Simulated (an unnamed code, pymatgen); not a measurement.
**Powder indexing, worked**

The list is the powder pattern of one crystalline phase, taken with neutrons of λ = 2.52 Å. It contains Ag, Br, Mn and Cl. Its calculated density is 4.79 g/cm³.

Calculated pattern (pymatgen): kinematic powder neutron diffraction, constant wavelength, bound coherent scattering lengths of natural elements, Lorentz factor 1/(sin² θ cos θ), nuclear scattering alone, no thermal factor. Listed are the 25 strongest lines between 10° and 105°, the first 22.

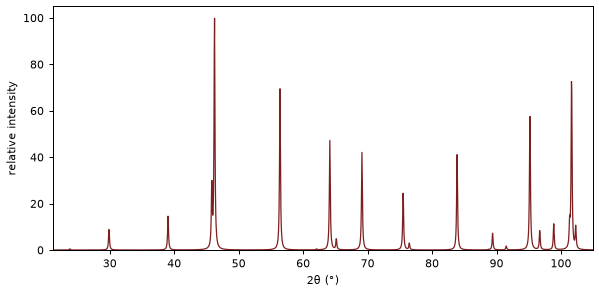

2θ in degrees (relative intensity): 23.810 (0.5), 29.882 (9.2), 39.044 (15), 45.826 (26), 46.247 (100), 56.405 (70), 62.082 (0.4), 64.137 (47), 65.142 (4.8), 69.121 (42), 75.513 (25), 76.466 (2.9), 83.878 (41), 88.766 (0.2), 89.388 (7.3), 91.508 (1.7), 95.180 (60), 96.702 (8.3), 98.873 (11), 101.334 (10), 101.643 (75), 102.278 (9.3)

**Task.** Index the lines, give the cell and say what the absences tell of the space group.

A cell with tetragonal axes accounts for every line: 1/d² = (h² + k²)/a² + l²/c². Least squares over the listed lines gives 1/a² = 0.035170 and 1/c² = 0.006701 Å⁻².

```
 2θ (°)  1/d² obs  hkl  1/d² calc
 23.810   0.02680  002    0.02680
 29.882   0.04187  101    0.04187
 39.044   0.07034  110    0.07034
 45.826   0.09548  103    0.09548
 46.247   0.09714  112    0.09714
 56.405   0.14068  200    0.14068
 62.082   0.16748  202    0.16748
 64.137   0.17756  114    0.17756
 65.142   0.18255  211    0.18255
 69.121   0.20270  105    0.20270
 75.513   0.23616  213    0.23616
 76.466   0.24124  006    0.24124
 83.878   0.28135  220    0.28136
 88.766   0.30816  222    0.30816
 89.388   0.31158  116    0.31158
 91.508   0.32323  301    0.32323
 95.180   0.34338  215    0.34337
 96.702   0.35170  310    0.35170
 98.873   0.36352  107    0.36352
101.334   0.37684  303    0.37684
101.643   0.37850  312    0.37850
102.278   0.38191  206    0.38192
```

Cell: a = 5.3323 Å, c = 12.2160 Å; volume 347.3 Å³.

All indices obey h+k+l=2n, so the lattice is body-centred (I). The space group sets no further condition on zones or rows. Absences alone leave I4, I-4, I4/m, I422, I4mm, I-4m2, I-42m and I4/mmm; intensities must choose among them.

The cell's mass is ρV/1.6605 = 1003 u, which 2 × MnAg2Br2Cl2 (501.39 u each) matches.

The structure behind the pattern is MnAg2Br2Cl2 in I4/mmm (no. 139):

```csv
site,atom,x,y,z
4e,Ag,1/2,1/2,0.1103
4c,Br,1/2,0,0
2a,Mn,0,0,0
4e,Cl,1/2,1/2,0.3080
```

A made-up structure: cell and coordinates come from a PBEsol relaxation of a made-up starting structure.

Run times and hardware (MnAg2Br2Cl2), all on 4 threads of Arm Neoverse V1, shared host:

| program | run | level | atoms | k-mesh | cutoff | wall time |
| --- | --- | --- | --- | --- | --- | --- |
| pymatgen | neutron powder pattern | – | – | – | – | 1.5 s |
| unnamed code | cell relaxation | PBEsol, spin-polarised | 7 | 8×8×8 | 420 eV | 3.4 min |

[Logs are printed without paths, hosts, clocks, repeated set-up lines and the standing remarks that a program may print on its own settings, such as how far it seeks lower states.]

[A formula made up here can match a known compound.]
